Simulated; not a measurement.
**BFHI: interaction energy of a dimer with the counterpoise correction**

A script is to give the interaction energy of a dimer with the counterpoise correction; the system is BFHI. SMILES: FBI.

Program: the Python package of the program. Level of theory: PBE/def2-SVP. These are calculated values, not measurements.

### 1 The structure

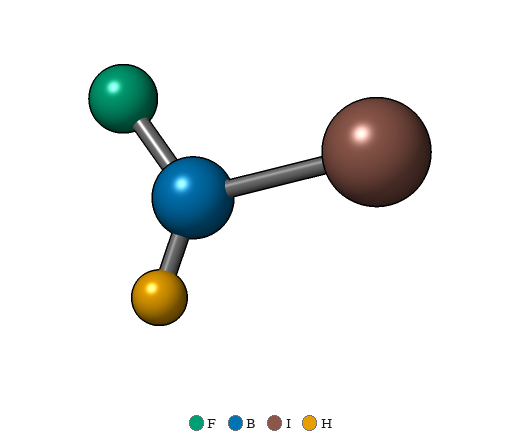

The structure that the script starts from, seen from a chosen angle (fluorine teal, boron blue, iodine brown, hydrogen amber).

No structure file is read: the coordinates are typed or built in the script.

### 2 Script

Input file bfhi.py:

```python
'''Interaction energy of two BFHI molecules, with the counterpoise correction.'''

import dft as az

FIRST = [
    ('F', (-0.2393, 0.9935, -1.0752)),
    ('B', (-0.2468, 0.0569, -0.0267)),
    ('I', (1.6541, -0.7738, 0.6056)),
    ('H', (-1.168, -0.2765, 0.4964)),
]
SECOND = [
    ('F', (-0.5476, 2.3421, -3.6841)),
    ('B', (-0.5467, 3.6965, -4.0612)),
    ('I', (-1.2815, 4.1998, -6.0386)),
    ('H', (-0.1961, 4.52, -3.4037)),
]

def energy(atoms, ghosts=()):
    molecule = az.Crystal.molecule()
    for symbol, xyz in atoms:
        molecule = molecule.atom(symbol, xyz)
    calc = (
        molecule.calculation()
        .basis(gaussian='def2-SVP')
        .functional('pbe')
    )
    deck = calc.input()
    if ghosts:
        deck = deck.set(az.key.basis.gaussian.ghost_atoms, [{'symbol': s, 'position_ang': list(xyz)} for s, xyz in ghosts])
    return az.Session.from_dict(deck).plan().execute().report['free_energy_ev']

# ghost atoms carry the functions of the partner
both = energy(FIRST + SECOND)
alone = energy(FIRST) + energy(SECOND)
ghosted = energy(FIRST, SECOND) + energy(SECOND, FIRST)
print(f'dimer {both:.6f} eV')
print(f'interaction, uncorrected   {23.060548 * (both - alone):8.3f} kcal/mol')
print(f'interaction, counterpoise  {23.060548 * (both - ghosted):8.3f} kcal/mol')
print(f'basis-set superposition    {23.060548 * (alone - ghosted):8.3f} kcal/mol')
```

### 3 What the engine is handed

The package turns the script's settings into the engine's input (first run):

```yaml
crystal:
  periodic: [false, false, false]
  atoms:
    - { symbol: F, position_ang: [-0.2393, 0.9935, -1.0752] }
    - { symbol: B, position_ang: [-0.2468, 0.0569, -0.0267] }
    - { symbol: I, position_ang: [1.6541, -0.7738, 0.6056] }
    - { symbol: H, position_ang: [-1.168, -0.2765, 0.4964] }
    - { symbol: F, position_ang: [-0.5476, 2.3421, -3.6841] }
    - { symbol: B, position_ang: [-0.5467, 3.6965, -4.0612] }
    - { symbol: I, position_ang: [-1.2815, 4.1998, -6.0386] }
    - { symbol: H, position_ang: [-0.1961, 4.52, -3.4037] }
basis:
  gaussian:
    orbitals: def2-SVP
hamiltonian:
  xc: pbe
```

### 4 Launch

On the command line:

```bash
$ python bfhi.py
```

The program printed:

```text
dimer -23010.367784 eV
interaction, uncorrected     -0.485 kcal/mol
interaction, counterpoise     0.172 kcal/mol
basis-set superposition       0.656 kcal/mol
```

It took 4.9 s on 1 thread of Intel Xeon 6975P-C (Granite Rapids), shared host; peak memory 0.21 GiB.

### 5 What changed from run to run

The engine's inputs for some of the other runs:

Run 2, against run 1:

```diff
@@ -8,4 +7,0 @@
-    - { symbol: F, position_ang: [-0.5476, 2.3421, -3.6841] }
-    - { symbol: B, position_ang: [-0.5467, 3.6965, -4.0612] }
-    - { symbol: I, position_ang: [-1.2815, 4.1998, -6.0386] }
-    - { symbol: H, position_ang: [-0.1961, 4.52, -3.4037] }
```

Run 4, against run 1:

```diff
@@ -8,4 +7,0 @@
-    - { symbol: F, position_ang: [-0.5476, 2.3421, -3.6841] }
-    - { symbol: B, position_ang: [-0.5467, 3.6965, -4.0612] }
-    - { symbol: I, position_ang: [-1.2815, 4.1998, -6.0386] }
-    - { symbol: H, position_ang: [-0.1961, 4.52, -3.4037] }
@@ -14,0 +11,5 @@
+    ghost_atoms:
+      - { symbol: F, position_ang: [-0.5476, 2.3421, -3.6841] }
+      - { symbol: B, position_ang: [-0.5467, 3.6965, -4.0612] }
+      - { symbol: I, position_ang: [-1.2815, 4.1998, -6.0386] }
+      - { symbol: H, position_ang: [-0.1961, 4.52, -3.4037] }
```

Run 5, against run 1:

```diff
@@ -4,4 +3,0 @@
-    - { symbol: F, position_ang: [-0.2393, 0.9935, -1.0752] }
-    - { symbol: B, position_ang: [-0.2468, 0.0569, -0.0267] }
-    - { symbol: I, position_ang: [1.6541, -0.7738, 0.6056] }
-    - { symbol: H, position_ang: [-1.168, -0.2765, 0.4964] }
@@ -14,0 +11,5 @@
+    ghost_atoms:
+      - { symbol: F, position_ang: [-0.2393, 0.9935, -1.0752] }
+      - { symbol: B, position_ang: [-0.2468, 0.0569, -0.0267] }
+      - { symbol: I, position_ang: [1.6541, -0.7738, 0.6056] }
+      - { symbol: H, position_ang: [-1.168, -0.2765, 0.4964] }
```

Lines on the test bed's own set-up are left out of the output.

### 6 Run by run

From the records of these 5 runs:

| run | system | ghost atoms | energy (eV) | SCF cycles | CPU time (s) |
| --- | --- | --- | --- | --- | --- |
| 1 | B2F2H2I2 | not set | -23010.3678 | 17 | 1.4 |
| 2 | BFHI | not set | -11505.1734 | 14 | 0.41 |
| 3 | BFHI | not set | -11505.1734 | 14 | 0.4 |
| 4 | BFHI | a list of 4 | -11505.1901 | 14 | 1.1 |
| 5 | BFHI | a list of 4 | -11505.1852 | 14 | 1.1 |

Totals carry meaning only in balanced differences at one level of theory.

### 7 Results

| quantity | value |
| --- | --- |
| interaction energy, uncorrected | -0.485 kcal/mol |
| interaction energy, counterpoise | 0.172 kcal/mol |
| runs compared | 5 |

**Reading.** The counterpoise correction turns the binding into repulsion: what looked like attraction was the basis set's error. Uncorrected it is -0.485 kcal/mol, with the counterpoise correction 0.172 kcal/mol; the difference, 0.66 kcal/mol, is the superposition error. The sign changes with the correction, so this basis doesn't settle it. The dimer is a generated trial pose of unrelaxed monomers, not a minimum, so the figure is no binding energy, and the basis set is small. def2 sets replace the cores of elements past krypton by effective core potentials. This level lacks the dispersion part of the attraction (electrostatics and induction are there), which can decide the sign where the interaction is weak.
